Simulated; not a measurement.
# Barriers and T(E) in Si/CeO2/NiSi2, part 3 of 5

Wanted: barrier heights, local density of states and T(E) for Si/CeO2/NiSi2. The semiconductor is Si diamond(111), undoped, with its far face capped by hydrogen, and the metal is NiSi2 fluorite(111), with CeO2 fluorite(111) between them (whole trilayers). After relaxation the nearest pair at the metal is Si–O at 1.70 Å, along the normal. The common net has a side of 3.861 Å, which strains the semiconductor by -0.2 %, the layer between by +0.0 % and the metal by +0.6 %, against typed lattice constants near PBE's. The first steps treat the bulk crystals alone.

PBE DFT, plane waves, PAW files (the session's first sound run).

So far. Step 4 (Relaxation): The largest force component on a free atom ends at 0.0068 eV/Å. At one or more of this run's solves the program warned of density in the dipole ramp over its bound, where dipole, forces and levels can be off.

**5. The contact's transmission, atomic planes in the barrier 6, gap between the electrodes 8.74 Å**

This step: PBE DFT, plane waves, PAW files; ballistic transmission by layer matching between semi-infinite leads.

System of this step: Si/CeO2/NiSi2. The cell holds 53 atoms: 37 Si, 4 O, 2 Ce, 9 Ni and 1 H. Its edges and angles: a = 3.861 Å, b = 3.861 Å, c = 93.346 Å, α = 90.0°, β = 90.0°, γ = 120.0°. Regions: left electrode, 20 atoms (20 Si); barrier, 6 atoms (4 O and 2 Ce); right electrode, 26 atoms (17 Si and 9 Ni). Vacuum lies along c.

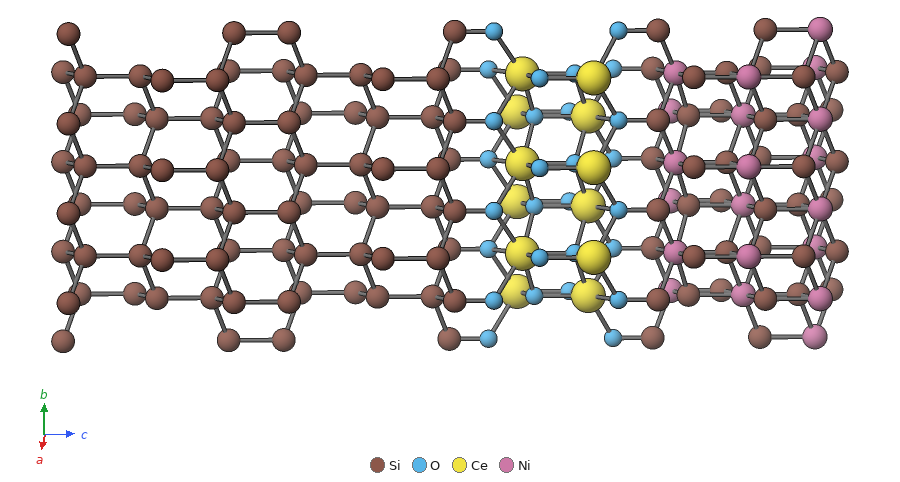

The cell of this step (silicon brown, oxygen blue, cerium yellow, nickel pink, hydrogen grey). Drawn is a stretch of 33 Å of the 65 Å that the atoms span along c, seen along the normal of the bc plane, with neighbouring cells across it.

The semiconductor is one lead and the metal the other. The lead's open channels mark its band edges against the Fermi level.

The input, input.yaml:

```yaml
crystal:
  lattice:
    - [3.861, 0.0, 0.0]
    - [-1.9305, 3.343724084, 0.0]
    - [0.0, 0.0, 93.3463201507]
  atoms:
    - { symbol: Si, position: [0.66666667, 0.33333333, 0.1660483239] }
    - { symbol: Si, position: [0.0, 0.0, 0.1745333931] }
    - { symbol: Si, position: [0.0, 0.0, 0.1999036906] }
    - { symbol: Si, position: [0.33333333, 0.66666667, 0.2083887598] }
    - { symbol: Si, position: [0.33333333, 0.66666667, 0.2337590572] }
    - { symbol: Si, position: [0.66666667, 0.33333333, 0.2422441265] }
    - { symbol: Si, position: [0.66666667, 0.33333333, 0.2676144239] }
    - { symbol: Si, position: [0.0, 0.0, 0.2760994932] }
    - { symbol: Si, position: [0.0, 0.0, 0.3014697906] }
    - { symbol: Si, position: [0.33333333, 0.66666667, 0.3099548599] }
    - { symbol: Si, position: [0.33333333, 0.66666667, 0.3353251573] }
    - { symbol: Si, position: [0.66666667, 0.33333333, 0.3438102266] }
    - { symbol: Si, position: [0.66666667, 0.33333333, 0.369180524] }
    - { symbol: Si, position: [0.0, 0.0, 0.3776655933] }
    - { symbol: Si, position: [0.0, 0.0, 0.4030358907] }
    - { symbol: Si, position: [0.33333333, 0.66666667, 0.4115209599] }
    - { symbol: Si, position: [0.33333333, 0.66666667, 0.4368912574] }
    - { symbol: Si, position: [0.66666667, 0.33333333, 0.4453763266] }
    - { symbol: Si, position: [0.66666667, 0.33333333, 0.4707120407] }
    - { symbol: Si, position: [0.0, 0.0, 0.4792515112] }
    - { symbol: O, position: [0.0, 0.0, 0.4973136877] }
    - { symbol: Ce, position: [0.33333333, 0.66666667, 0.5112613761] }
    - { symbol: O, position: [0.66666667, 0.33333333, 0.5175365352] }
    - { symbol: O, position: [0.33333333, 0.66666667, 0.5353924675] }
    - { symbol: Ce, position: [0.66666667, 0.33333333, 0.5424108689] }
    - { symbol: O, position: [0.0, 0.0, 0.5546225102] }
    - { symbol: Si, position: [0.0, 0.0, 0.5728691453] }
    - { symbol: Ni, position: [0.33333333, 0.66666667, 0.5818291289] }
    - { symbol: Si, position: [0.66666667, 0.33333333, 0.5884925973] }
    - { symbol: Si, position: [0.33333333, 0.66666667, 0.6052897246] }
    - { symbol: Ni, position: [0.66666667, 0.33333333, 0.6137664748] }
    - { symbol: Si, position: [0.0, 0.0, 0.622243225] }
    - { symbol: Si, position: [0.66666667, 0.33333333, 0.6390403523] }
    - { symbol: Ni, position: [0.0, 0.0, 0.6475171025] }
    - { symbol: Si, position: [0.33333333, 0.66666667, 0.6559938527] }
    - { symbol: Si, position: [0.0, 0.0, 0.67279098] }
    - { symbol: Ni, position: [0.33333333, 0.66666667, 0.6812677302] }
    - { symbol: Si, position: [0.66666667, 0.33333333, 0.6897444804] }
    - { symbol: Si, position: [0.33333333, 0.66666667, 0.7065416077] }
    - { symbol: Ni, position: [0.66666667, 0.33333333, 0.7150183579] }
    - { symbol: Si, position: [0.0, 0.0, 0.7234951082] }
    - { symbol: Si, position: [0.66666667, 0.33333333, 0.7402922354] }
    - { symbol: Ni, position: [0.0, 0.0, 0.7487689856] }
    - { symbol: Si, position: [0.33333333, 0.66666667, 0.7572457359] }
    - { symbol: Si, position: [0.0, 0.0, 0.7740428631] }
    - { symbol: Ni, position: [0.33333333, 0.66666667, 0.7825196133] }
    - { symbol: Si, position: [0.66666667, 0.33333333, 0.7909963636] }
    - { symbol: Si, position: [0.33333333, 0.66666667, 0.8077934908] }
    - { symbol: Ni, position: [0.66666667, 0.33333333, 0.8162702411] }
    - { symbol: Si, position: [0.0, 0.0, 0.8247469913] }
    - { symbol: Si, position: [0.66666667, 0.33333333, 0.8415441185] }
    - { symbol: Ni, position: [0.0, 0.0, 0.8500208688] }
    - { symbol: H, position: [0.66666667, 0.33333333, 0.1499791312] }
kpoints:
  mp_grid: { grid: [8, 8, 1] }
scf:
  occupations: { method: fermi_dirac, width: 0.1 }
  max_iter: 150
hamiltonian:
  xc: pbe
efield:
  axis: 3
  dipole_correction: true
output:
  transmission:
    kmesh: [12, 12]
    e_range: [-2.5, 2.5]
    de: 0.05
    leads: [[8, 10], [38, 41]]
  dos: { projected: true, e_range: [-6, 5], de: 0.05 }
  write_potential: true
  write_density: true
  volumetric_format: npy
  elf: true
```

The run is started by

```bash
$ dft run input.yaml --threads 8 --pin off --max-ram 24576MiB --backend cpu --events-out ev --progress --plain --runs-dir out
```

Numbers of over 12 decimals in the logs are rounded to 6 here.

Output:

```text
Ce: projections on atomic orbitals take those of the free atom [Kr 4d10] 4f1 5s2 5p6 5d1 6s2, of charge +0.00 (hamiltonian.pseudopotentials.projection_atoms); the dataset's partial waves leave at most 1.4e-5 of an orbital's norm unspanned inside its sphere
[...]
Crystal: 53 atoms, lattice volume = 1205.112 Å³
Basis set: ecut = 420 eV, 23747 PW (Γ)
Bands: 233, of which v1, the nominal top of the filled ones, is band 180 counted from 1 (179 counted from 0)
Symmetry: 6 space group operations
[...]
k-points: 10 of 64 (time reversal used)
[...]
SCF iter   1: F=—  HF=-91538.848098 eV  |F-HF|=—  |Δ(HF+E_count)|=         —  Δρ=4.56e-2  dr2=6.04e2  ethr=1.77e-3  p=-0.036 e·Å  D=-5.37e-3 V/Å  ΔV_dip=0.50 eV  dr2_dipole=2.07e2  V_vac-E_F(+/−)=4.13/3.63 eV  ⟨swp⟩=10.0  Hψ=12893  notcnv=0  defer=18
[...]
SCF iter  16: F=-91537.800186 eV  HF=-91537.800186 eV  |F-HF|=3.66e-8  |Δ(HF+E_count)|=   4.35e-8  Δρ=1.05e-6  dr2=4.99e-8  ethr=2.79e-11  p=0.011 e·Å  D=1.61e-3 V/Å  ΔV_dip=-0.15 eV  dr2_dipole=5.34e-11  V_vac-E_F(+/−)=4.08/4.23 eV  ⟨swp⟩=18.2  Hψ=7214  notcnv=0
SCF 1 converged in 16 iterations: F = -91537.800186 eV  dr2 = 4.99e-8
[...]
transmission: 138 of 1311 steps passed
transmission: 267 of 1311 steps passed
[...]
transmission: 1311 of 1311 steps passed
WARN: The output density's exchange-correlation potential varies sharply where the density is thin. Do not read a vacuum level from v_tot or v_xc, or from such a field of the output density. On a cell that repeats whose density bears no net charge and no dipole along the vacuum's axis use v_es (v_loc + v_h of the components); under efield.dipole_correction with no amplitude use v_es + v_field, which holds any externa [...]
SCF converged after 16 iterations
Free energy (F): -91537.800186 eV
[...]
Internal energy: -91537.124102 eV  (E = F + TS)
E sigma→0 (E₀):  -91537.462144 eV
Entropy (-TS):   -0.676084 eV (-12.756 meV/atom)
Fermi energy:    5.652336 eV
Dipole field:    D = 0.001610 V/Å  (p = 0.010723 e·Å, saw-weighted, corrected)
Work function:   Φ+ = 4.0772 eV   Φ− = 4.2275 eV
[...]
--- Band table (eV; the first three rows and the last of 10) ---
  k-point 0: bands = [... 176 lower, 6.0872, 6.0872, 6.0939, 6.1553, 6.1701, 6.1933, 6.2231, 6.2231, ... 49 higher]
  k-point 1: bands = [... 176 lower, 5.9316, 5.9627, 6.0023, 6.0594, 6.0652, 6.0998, 6.1180, 6.1410, ... 49 higher]
  k-point 2: bands = [... 176 lower, 5.3880, 5.4780, 5.6318, 5.7107, 5.7219, 5.8257, 5.8874, 5.9011, ... 49 higher]
  k-point 9: bands = [... 176 lower, 4.1595, 4.7533, 4.9511, 5.3150, 5.5935, 5.8392, 5.8981, 5.9268, ... 49 higher]
--- Transmission ---
  basis      : 121 plane waves across, 69 finite elements along
  points     : 19, standing for a mesh of 12 x 12
  energies   : 101 from -2.500000 to 2.500000 eV about the Fermi level, 0.050000 eV apart; the leads are filled to 0.000000 eV, and channels, transmission and decay are at 0.000000 eV
  crystal 0  : Si2, at the sites [8, 10], period 3.1603 Å, over 31.60 Å; its Hamiltonian steps by up to 32.1 meV: too much for a lead, lay more layers or, if its atoms are ordered, name the step of that order
    offset         : up to 0.0000 Å between an atom of the period and one for which it stands
    channels       : 0.000000e0 a spin
    conductance    : none, the energies end too early or step too widely for 300 K: set another output.transmission.e_range or a lower de, or, where they end at an eighth of basis.ecutwfc, a higher one
    slowest decay  : 0.0947 /Å at (0.4167, 0.0000)
  crystal 1  : Si2Ni1, at the sites [38, 41], period 3.1505 Å, over 25.20 Å; its Hamiltonian steps by up to 5.6 meV
[...]
channels       : 1.076389e0 a spin
[...]
slowest decay  : 0.0362 /Å at (0.3333, 0.1667)
  junction   : crystal 0 to crystal 1, 30.51 to 65.17 Å
    transmission   : 0.000000e0 a spin
[...]
```

It took 4.2 min on 8 threads of Arm Neoverse V1, shared host; peak memory 10 GiB.

Numbers from this step:

```
free energy                                                  : -91537.8002 eV
Fermi energy                                                 : 5.652 eV
level to which the leads are filled                          : 0 eV from the Fermi level
transmission at the energy nearest the Fermi level, one spin : 0
channels at the energy nearest the Fermi level, one spin     : 0
channels of the upper lead                                   : 1.076
step of the lead's Hamiltonian                               : 32.1 meV
potential step in the upper lead                             : 5.6 meV
work function, upper face                                    : 4.077 eV
work function, lower face                                    : 4.228 eV
dipole moment                                                : 0.01072 e·Å
dipole field                                                 : 0.001610 V/Å
```

One spin. Table of transmission, zone mean by energy, zero at the Fermi level:

| energy (eV) | transmission, zone mean |
| --- | --- |
| -2.5000 | 0.00146 |
| -2.2500 | 9.7e-4 |
| -2.0000 | 6.4e-4 |
| -1.7500 | 4.9e-4 |
| -1.5000 | 2.9e-4 |
| -1.2500 | 1.5e-4 |
| -1.0000 | 6.6e-5 |
| -0.7500 | 3.0e-5 |
| -0.5000 | 1.7e-6 |
| -0.2500 | 0 |
| 0.0000 | 0 |
| 0.2500 | 0.00898 |
| 0.4500 | 0.0989 |
| 0.5000 | 0.0506 |
| 0.6000 | 0.138 |
| 0.7500 | 0.140 |
| 1.0000 | 0.00585 |
| 1.2500 | 0.00896 |
| 1.5000 | 0.0110 |
| 1.7500 | 0.0562 |
| 1.8000 | 0.0635 |
| 2.0000 | 0.0341 |
| 2.1500 | 0.222 |
| 2.2500 | 0.181 |
| 2.5000 | 0.251 |

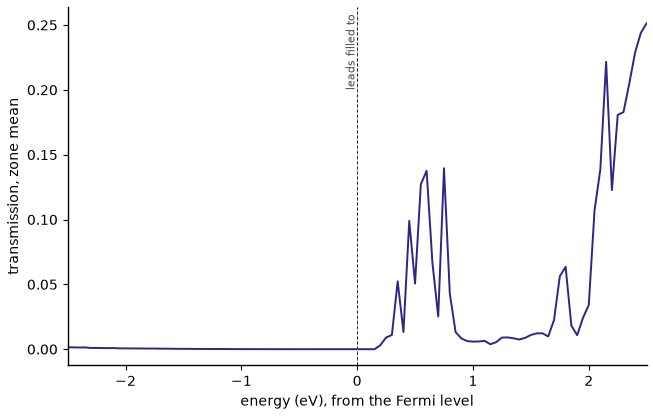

Transmission, zone mean, plotted against energy.

One spin. Open channels, zone mean against energy, zero at the Fermi level:

| energy (eV) | lower lead | upper lead |
| --- | --- | --- |
| -2.5000 | 1.72 | 1.67 |
| -2.2500 | 1.55 | 1.76 |
| -2.0000 | 1.47 | 1.80 |
| -1.7500 | 1.22 | 1.84 |
| -1.5000 | 0.854 | 1.59 |
| -1.2500 | 0.646 | 1.40 |
| -1.0000 | 0.312 | 1.02 |
| -0.7500 | 0.146 | 0.979 |
| -0.5000 | 0.0208 | 0.688 |
| -0.2500 | 0 | 0.868 |
| 0.0000 | 0 | 1.08 |
| 0.2500 | 0.0417 | 1.24 |
| 0.5000 | 0.333 | 1.58 |
| 0.7500 | 0.583 | 1.76 |
| 1.0000 | 0.833 | 2.01 |
| 1.2500 | 1.28 | 1.76 |
| 1.5000 | 1.61 | 1.38 |
| 1.7500 | 1.99 | 0.632 |
| 2.0000 | 2.28 | 1.28 |
| 2.2500 | 1.95 | 2.95 |
| 2.5000 | 1.87 | 2.83 |

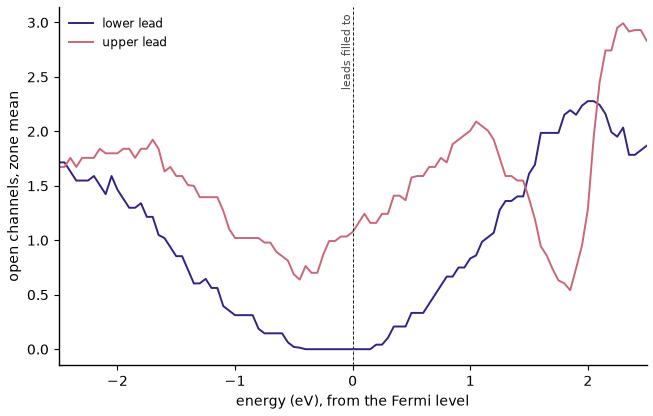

Open channels, zone mean, plotted against energy.

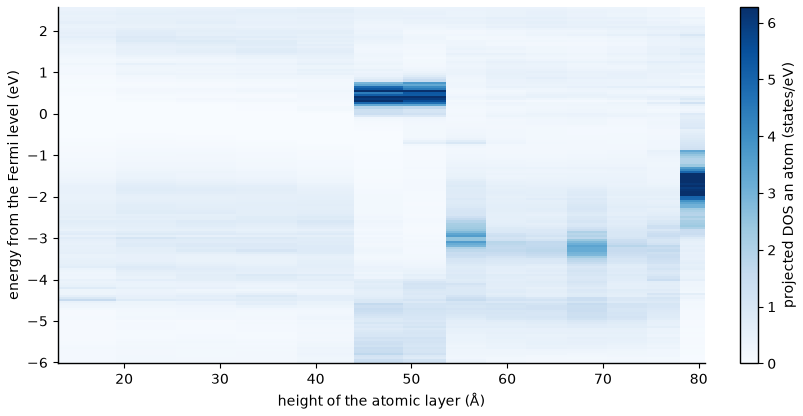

Projected DOS an atom over height of the atomic layer and energy from the Fermi level. Layers: H Si Si Si Si Si Si Si Si Si Si Si Si Si Si Si Si Si Si Si Si O Ce O O Ce O Si Ni Si Si Ni Si Si Ni Si Si Ni Si Si Ni Si Si Ni Si Si Ni Si Si Ni Si Si Ni; projections on atoms miss part of the total, and the computed bands can run out at the top of the range; a column is the mean of 4 neighbouring layers, the last of those left over.

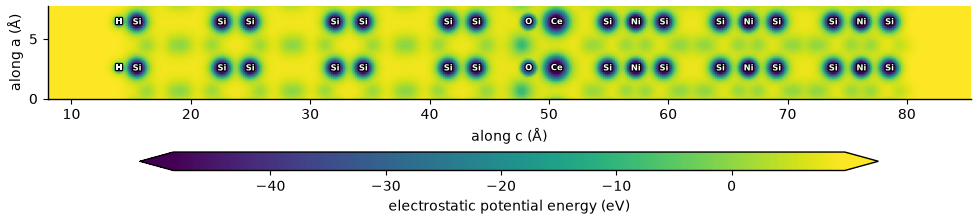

Electrostatic potential energy in the ca plane at fractional y = 0.333, with atoms of Si and O and Ce and Ni and H within 0.2 Å of it. With pseudopotentials it is smooth inside the atoms' cores, unlike the true potential. The far vacuum is left out of the map.

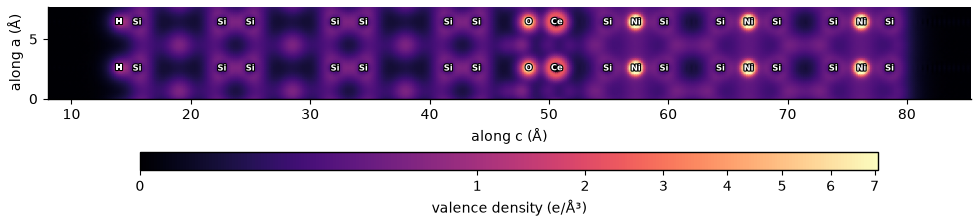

Valence density in the ca plane at fractional y = 0.333, with atoms of Si and O and Ce and Ni and H within 0.2 Å of it. It is the smooth field of the valence electrons, not physical close to the nuclei. The colour scale is stretched toward low values. The far vacuum is left out of the map.

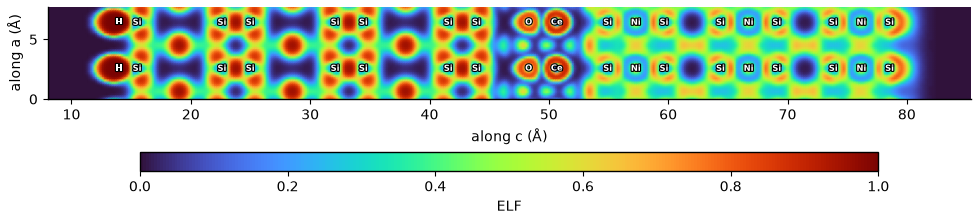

ELF in the ca plane at fractional y = 0.333, with atoms of Si and O and Ce and Ni and H within 0.2 Å of it. It is the smooth field of the valence electrons, not physical close to the nuclei. The far vacuum is left out of the map.

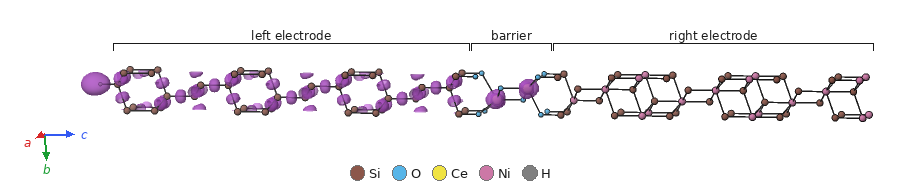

Surface of ELF = 0.85. H lies hidden behind other atoms in this view.

The semiconductor's channels close between -0.45 and +0.20 eV. In the worse lead the potential repeats within 32 meV, which the program flags as too much for a lead, so the lead is short or a field runs through it.

(Part 3 of 5 ends here.)

[Logs are printed without paths, hosts, clocks, repeated set-up lines and the standing remarks that a program may print on its own settings, such as how far it seeks lower states.]

[Hosts, paths, dates, database ids (printed as entryN), source tags and the programs' standing remarks are cut or masked in the printed files.]
